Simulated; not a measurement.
**CH₄AlClO···CH₄: density, localisation and related maps**

```tsv
atom	x (Å)	y (Å)	z (Å)
Al	0.6508	-1.0180	-0.2331
C	-0.0295	1.8832	0.4613
C	-1.2098	-1.4464	0.0493
Cl	2.0841	-1.2911	1.2919
H	0.2305	1.5949	-0.5604
O	1.2179	-0.6032	-1.7731
H	0.2726	2.9199	0.6080
H	0.5004	1.2729	1.1976
H	-1.1039	1.7864	0.6091
H	-1.3698	-2.5254	-0.0386
H	-1.5428	-1.1498	1.0465
H	-1.8446	-0.9564	-0.6926
H	2.1442	-0.4670	-1.9658
```

The product side of a reaction path; geometry: PBE0-D4/def2-TZVP.

Level of theory: RKS PBE0-D4/def2-TZVPP.

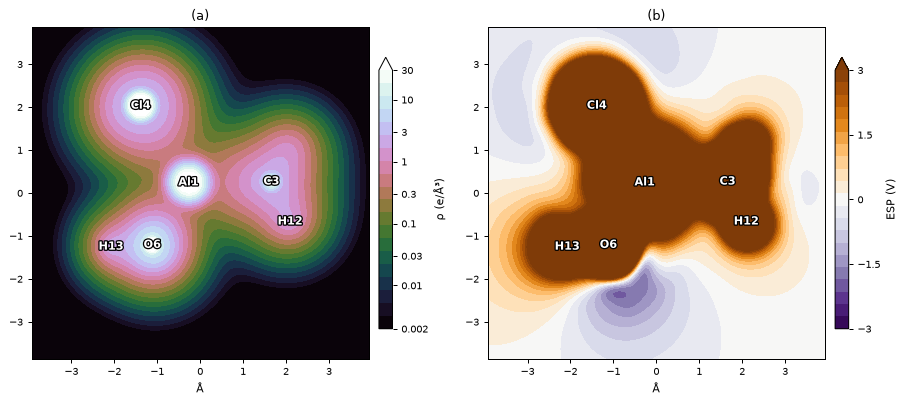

Figure 1. (a) electron density; (b) molecular electrostatic potential on the plane of atoms Al1, O6 and H13.

Q: What do the fields say about this system?

A: The section cuts through Al, C, Cl, O and H sites. Al–O (1.69 Å): the density is about 0.91 e/Å³ at the midpoint. C–Al (1.93 Å): the density is about 0.76 e/Å³ at the midpoint. Al–Cl (2.11 Å): ρ at the midpoint is about 0.72 e/Å³. O–H (0.96 Å): ρ is about 3.8 e/Å³ halfway. C–H (1.09 Å): the density is about 1.9 e/Å³ at the midpoint. Outside the dense part of the complex the potential is most negative (−1.9 V) near O6.

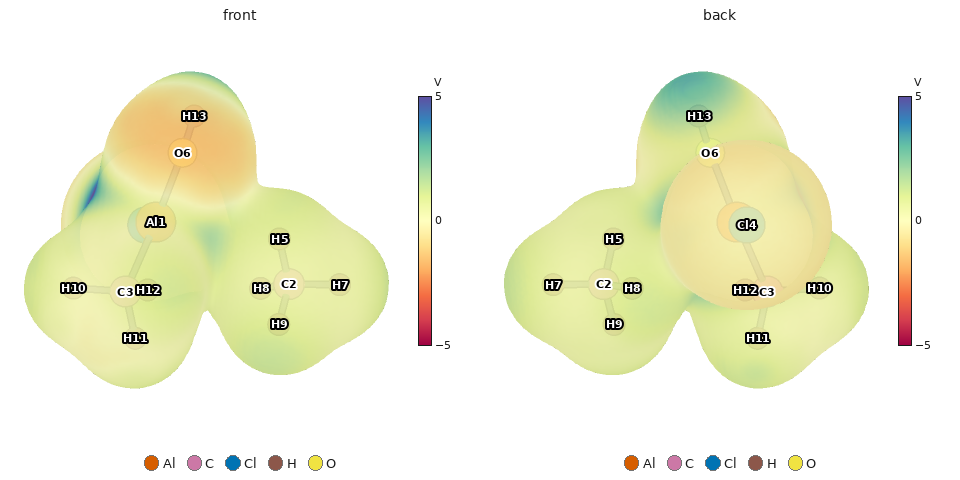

Figure 2. The electrostatic potential painted on the density surface at 0.004 e/bohr³, seen from the front and from behind; the colour scale runs from red (negative) to blue (positive).

Q: Which sites attract a positive test charge, and which a negative one?

A: A positive charge is drawn to the negative regions and a negative charge to the positive ones. The most negative region (about −1.6 V) lies over O6, the most positive (about +4.5 V) over Al1. O6 is a likely acceptor of a hydrogen bond.

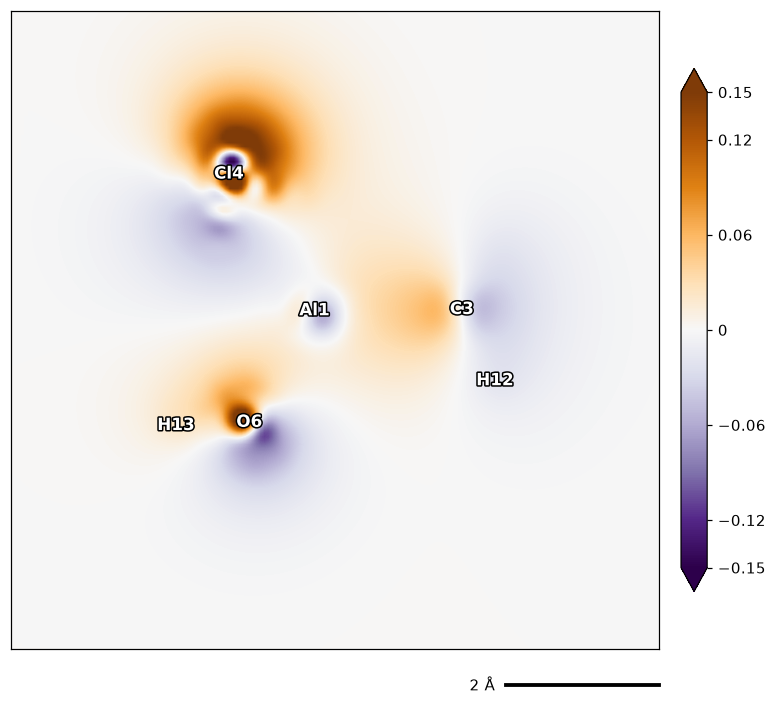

Figure 3. The HOMO−1 on the plane of atoms Al1, O6 and H13 (values in Å⁻³ᐟ²; the overall sign is arbitrary).

Q: Describe this orbital and give its energy.

A: Its weight (Hirshfeld) is mainly on Cl4 (about 60 %) and O6 (about 30 %). Its energy is −9.02 eV.

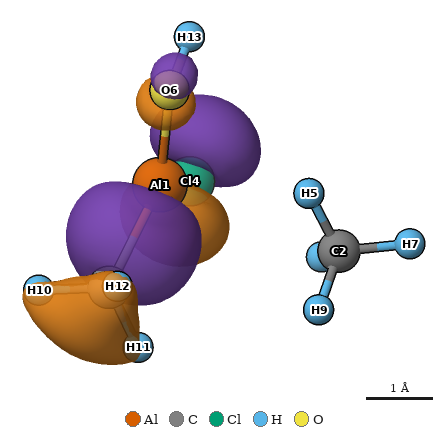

Figure 4. The HOMO at ±0.15 Å⁻³ᐟ² (orange and purple are the two phases), seen at a tilt.

Q: What is the character of this orbital?

A: It lies mainly on Cl4 (about 35 %), C3 (about 35 %) and Al1 (about 15 %). Its energy is −8.58 eV.

The PBE0-D4/def2-TZVPP run behind this (13 atoms in its input) took 2.2 s (wall time) on 8 threads of Arm Neoverse V1. Launch command: `dft run in.yaml --threads 8 --pin off --events-out ev --progress --plain --max-ram 19148MiB`. The host was shared with other jobs. The program was a development build.
